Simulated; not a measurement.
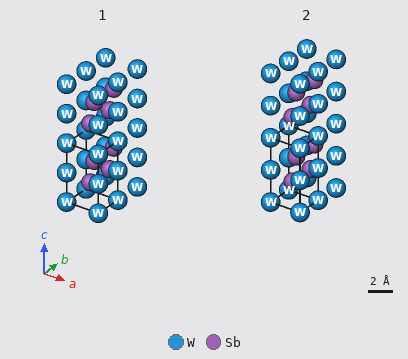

Two geometries of crystalline SbW (built on the NiAs type), drawn at one scale. One is the start of a relaxation, the other its converged end. A spheres-only model of the cell of the calculation, repeated 1 × 2 × 2 with one cell outlined, seen slightly off an axis.

Theory: DFT PBE, scalar-relativistic, plane waves, PAW. Set-up: plane-wave cutoff 420 eV; k-point mesh 10 × 10 × 6; occupations gaussian; smearing width 0.05 eV; no spin polarisation; cell and atoms relaxed; force threshold 0.01 eV/Å; at most 60 steps.

> Which geometry has the lower energy?

Structure 1 is the relaxed one. After 5 accepted moves (7 points after the start) the energy has fallen by 155 meV per atom. All forces vanish by symmetry, so only the cell relaxes. The pressure goes from 7.25 to 0.00 GPa. At 2 points the geometry stayed and the basis and grid were re-selected for the new cell (energy shift of 0.6 meV per atom at most each time). No atom moves by more than 0.005 Å relative to the cell. The drawn cell changes as follows: a = b 4.079 → 4.400 Å (+7.9 %), c 5.685 → 5.210 Å (−8.4 %); the volume changes by +6.6 %. Among the contacts that change: W–W 2.843 → 2.605 Å, Sb–W 2.751 → 2.855 Å. Among the angles between lasting bonds that change: W–Sb–W 95.7° → 100.8°, W–Sb–W 129.3° → 127.2°. The space group stays P6_3/mmc (No. 194).

Run time: the PBE cell relaxation behind this (4 atoms in its input) needed 33 s (wall time) on 2 threads of Arm Neoverse V2, with a peak memory of 0.45 GiB. Command: `dft run input.yaml --threads 2 --pin off --max-ram 2662MiB --backend cpu --events-out ev --progress --plain --runs-dir out`. The host was shared, and the program was a development build.
